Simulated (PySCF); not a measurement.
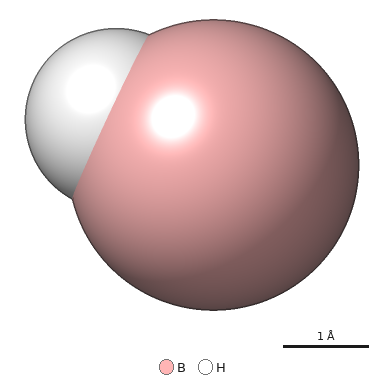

A diatomic species, drawn at its CCSD(T)/def2-SVPD (UHF) bond length. State: charge −1, doublet. Singly occupied orbitals: π↑. Program: PySCF 2.14.0; B def2-SVPD, H def2-SVPD; non-relativistic.

Give the equilibrium distance, the harmonic wavenumber and the dissociation energy to ground-configuration atoms with B2PLYP/def2-SVPD (UKS); BHandHLYP/def2-SVPD (UKS); CCSD(T)/def2-SVPD (UHF); CCSD/def2-SVPD (UHF); PBE/def2-SVPD (UKS); PBE0/def2-SVPD (UKS); SCS-MP2/def2-SVPD (UHF); r2SCAN0/def2-SVPD (UKS).

The species is BH⁻.

```tsv
level	r_e (Å)	ω_e (cm⁻¹)	D_e (eV)
B2PLYP/def2-SVPD (UKS)	1.260	2164	3.88
BHandHLYP/def2-SVPD (UKS)	1.253	2200	3.85
CCSD(T)/def2-SVPD (UHF)	1.267	2135	3.69
CCSD/def2-SVPD (UHF)	1.266	2148	3.64
PBE/def2-SVPD (UKS)	1.280	2045	4.18
PBE0/def2-SVPD (UKS)	1.270	2118	4.08
SCS-MP2/def2-SVPD (UHF)	1.259	2210	3.71
r2SCAN0/def2-SVPD (UKS)	1.264	2144	4.03
```
